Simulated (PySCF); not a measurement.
The calculation's input:

```
{"job": {"kind": "nmr", "xc": "PBE0", "basis": "pcSseg-1"}, "charge": 0, "multiplicity": 1}
Si     0.508450     1.702338     0.744246
H      0.181047     1.709917     2.207196
C      2.358016     1.990601     0.586870
H      2.644522     2.943372     1.060426
H      2.686103     2.023331    -0.463156
H      2.909091     1.180255     1.088903
C     -0.460360     3.128338    -0.006202
H     -0.117713     3.400678    -1.014019
H     -0.345811     4.015350     0.637522
H     -1.532977     2.884666    -0.056578
N      0.034472     0.114343     0.149732
Si    -0.466789    -1.033655     1.403994
C     -0.671756    -2.788749     0.749698
C      0.835439    -1.144850     2.759316
C     -2.117554    -0.486178     2.120701
Si    -0.010913    -0.283037    -1.568384
C      0.534219     1.176950    -2.629319
C     -1.768426    -0.698229    -2.102735
C      1.156714    -1.700285    -1.981221
H      0.297008    -3.248188     0.503199
H     -1.330235    -2.875570    -0.125963
H     -1.122189    -3.386577     1.559048
H      1.814438    -1.411889     2.330184
H      0.557733    -1.931960     3.479172
H      0.951259    -0.204396     3.317417
H     -2.885074    -0.467718     1.330225
H     -2.459567    -1.171606     2.912626
H     -2.053108     0.524742     2.551641
H     -0.208178     1.987611    -2.641349
H      0.641449     0.813628    -3.664329
H      1.505642     1.598369    -2.330218
H     -2.428957     0.160273    -1.899546
H     -1.806912    -0.905552    -3.184393
H     -2.185578    -1.570780    -1.579404
H      1.205821    -1.836968    -3.073692
H      0.842741    -2.655820    -1.539468
H      2.173563    -1.476344    -1.621618
```

Run with:

```sh
OMP_NUM_THREADS=2 python probes_run.py task.json out
```

Geometry: PBE0-D3(BJ)/def2-SVP.

These are results of PBE0/pcSseg-1, SCF density, gas phase, non-relativistic (PySCF 2.14.0), not measurements.

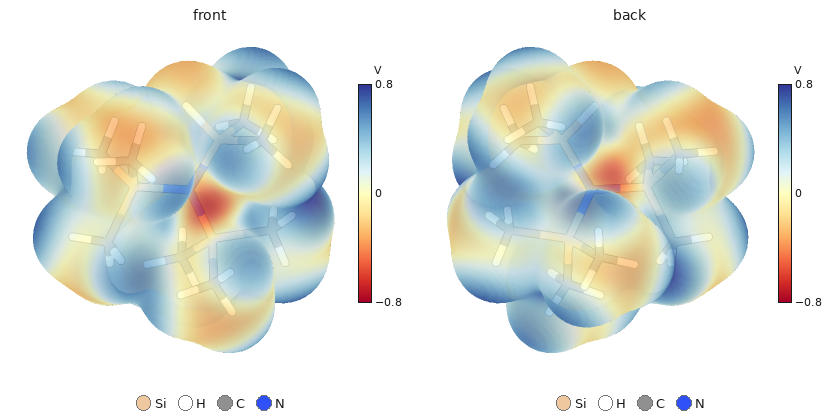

C$_{8}$H$_{25}$NSi$_{3}$ (SMILES [H][Si](C)(C)N([Si](C)(C)C)[Si](C)(C)C). The molecular electrostatic potential painted on the density surface at 0.002 e/bohr³, seen from the front and from behind; the colour scale runs from red (negative) to blue (positive).

**Which sites attract a positive test charge, and which a negative one?**

A positive charge is drawn to the negative regions and a negative charge to the positive ones. The most negative region (about −0.5 V) lies over N11 and C15, the most positive (about +0.8 V) over the H and Si atoms.

The PBE0/pcSseg-1 NMR shielding run behind this (37 atoms in its input) took 85 s of wall time on 2 threads of Intel Xeon 6975P-C, with a peak memory of 2.8 GiB. The host was shared with other jobs, which can slow a run.
